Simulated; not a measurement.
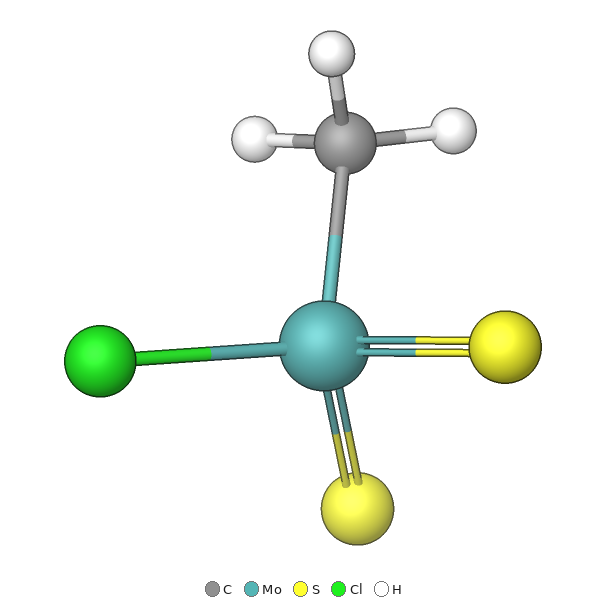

Starting geometry of the run.

Input file:

```yaml
crystal:
  periodic: [false, false, false]
  atoms:
    - {symbol: C, position_ang: [-0.901399, -0.213234, 0.634308]}
    - {symbol: Mo, position_ang: [0.772794, 0.168149, -0.540071]}
    - {symbol: S, position_ang: [2.167568, -1.257788, 0.075776]}
    - {symbol: S, position_ang: [0.144628, -0.261913, -2.483891]}
    - {symbol: Cl, position_ang: [1.466400, 2.277812, -0.266519]}
    - {symbol: H, position_ang: [-1.275284, -1.231257, 0.526129]}
    - {symbol: H, position_ang: [-0.608316, -0.036499, 1.673924]}
    - {symbol: H, position_ang: [-1.674089, 0.497631, 0.324645]}
basis:
  gaussian: {orbitals: def2-SVP}
hamiltonian: {xc: {name: revPBE}, dispersion: d3bjatm}
md: {timestep: 2 fs, n_steps: 50, ensemble: nve, temperature: 500, initial_velocities: maxwell_boltzmann, seed: 378}
```

Command:

```sh
dft run in.yaml --threads 2 --pin off --events-out ev --progress --plain --max-ram 32768MiB --backend cpu
```

What the program printed (its end):

```
mean field -37122.79360805 eV, -1364.2375023627 hartree, gradient 1.3e-5 eV, S^2 0.000000; 0 other end points of the search recorded, 0 dependent functions left out
the calculation of the forces begins
reference -37122.79369138 eV, -1364.2375054248 hartree; 36, 36 occupied and 78, 78 virtual orbitals, 1240 factors
1240 factors; their error is unknown
mean field -37122.79360805 eV, -1364.2375023627 hartree, gradient 2.0e-5 eV, S^2 0.000000; 1 other end points of the search recorded, 0 dependent functions left out
the calculation of the forces begins
reference -37122.79369138 eV, -1364.2375054248 hartree; 36, 36 occupied and 78, 78 virtual orbitals, 1240 factors
md step    50: t =   100.00 fs  T =   312.0 K  F+E_penalty+E_count = -37123.51975369 eV  E_kin = 0.241999 eV  conserved = -37123.27775431 eV  (32 SCF iters, 33 dispersion substeps)
Total energy: -37123.51983701 eV, -1364.2641907846 hartree
Atom 0 at    -0.992638    -0.347545     0.686122 Å, force     0.488362     2.936789     0.955128 eV/Å
Atom 1 at     0.746594     0.176370    -0.498461 Å, force    -1.352858    -0.062153    -0.858554 eV/Å
Atom 2 at     2.186937    -1.234488     0.061364 Å, force     0.472374    -0.487524     0.295538 eV/Å
Atom 3 at     0.176543    -0.236296    -2.542429 Å, force     0.131475     0.160097     0.936673 eV/Å
Atom 4 at     1.530440     2.274333    -0.333416 Å, force     0.079251     0.346001     0.147518 eV/Å
Atom 5 at    -1.179648    -1.317451     0.364357 Å, force    -0.651369    -2.658328    -0.777679 eV/Å
Atom 6 at    -0.776876    -0.369536     1.802675 Å, force    -0.056993     0.170403    -0.848049 eV/Å
Atom 7 at    -1.903340     0.301239     0.452393 Å, force     0.889759    -0.405285     0.149426 eV/Å
Dipole moment:    -0.257018     0.003861     0.282396 e Å
```

Self-consistency was reached.
